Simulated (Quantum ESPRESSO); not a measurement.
# Hf₂CO₂: electron bands

A single layer of Hf₂CO₂ with a hexagonal cell, 4.6 Å from its lowest to its highest nuclei; a = 3.270 Å in the plane. The bands below were taken from a PBE calculation by Quantum ESPRESSO (a plane-wave cutoff of 1007 eV). Dots are the computed points. Zero is the top of the valence band.

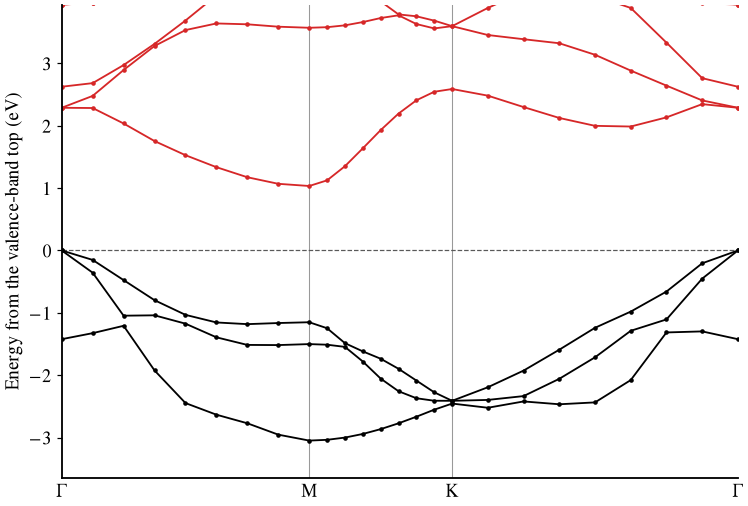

On the lines shown, the highest filled state is at Γ, the lowest empty one at M. The gap between them is 1.03 eV and indirect; the smallest vertical gap is 2.19 eV, at M. The uppermost set of filled bands, three in number, spans 3.0 eV on these lines. Gaps from PBE tend to fall short of measured ones, often by a third or more. Spin–orbit coupling is left out.

| point | highest filled (eV) | lowest empty (eV) | difference (eV) |
| --- | --- | --- | --- |
| Γ | 0.00 | 2.29 | 2.29 |
| M | −1.15 | 1.03 | 2.19 |
| K | −2.41 | 2.59 | 5.00 |

Measured cost of this study's runs, whether or not they are used above (Quantum ESPRESSO's pw.x, PBE, Hf2CO2, 5 atoms, cutoff 74 Ry), all on 8 MPI ranks of Intel Xeon 6975P-C (Granite Rapids), shared host:

| run | k-mesh | wall time |
| --- | --- | --- |
| SCF | 12×12×1 | 22 s |
| bands at fixed density | – | 8.1 s |

Each time is that of one step. Some steps read the files of earlier runs, which need not all be listed here.

[This study's Quantum ESPRESSO runs used version 7.5.]
